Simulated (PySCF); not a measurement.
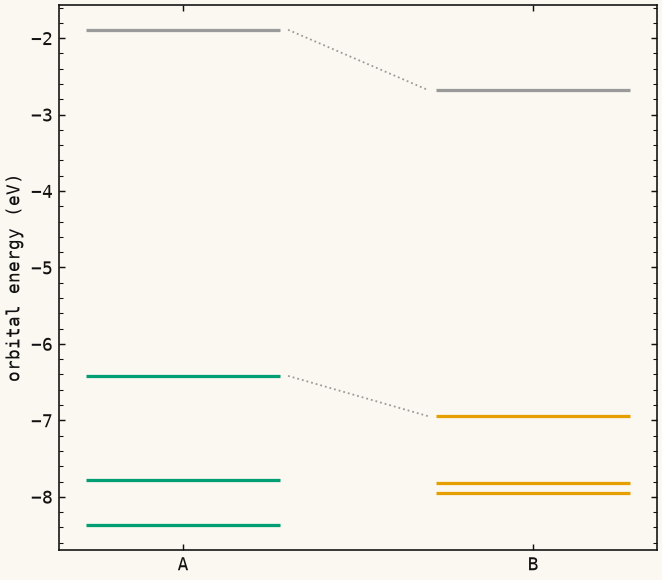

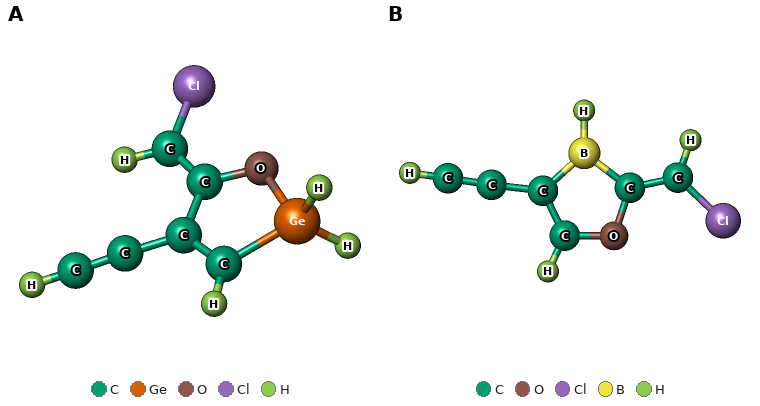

Related molecules: A is C₆H₅ClGeO, SMILES C#CC1=[CH][GeH2][O]/C1=C\Cl, singlet; B is C₆H₄BClO, SMILES C#CC1=CO/C(=C\Cl)B1. Frontier orbital energies, PBE0/def2-SVPD in PySCF 2.14.0, at a GFN2-xTB geometry (no frequency check); drawn are at most three filled levels and, in grey, the LUMO with any level within 0.03 eV of it; dotted lines join the HOMOs and the LUMOs.

Q: What does the change do to the frontier levels?

A: From A to B the HOMO falls by 0.53 eV and the LUMO falls by 0.79 eV, so the separation goes from 4.53 to 4.27 eV.

Caveats, for all or some of the runs: the tight-binding geometry is rougher than a DFT one and adds to the error.

Time and hardware: of two timed runs behind this (TDDFT PBE0/def2-SVPD; inputs of 13 to 14 atoms), the shorter took 93 s of wall time and the longer 2 min, on one thread of Arm Neoverse N1. The hosts were shared with other jobs, which can slow a run.
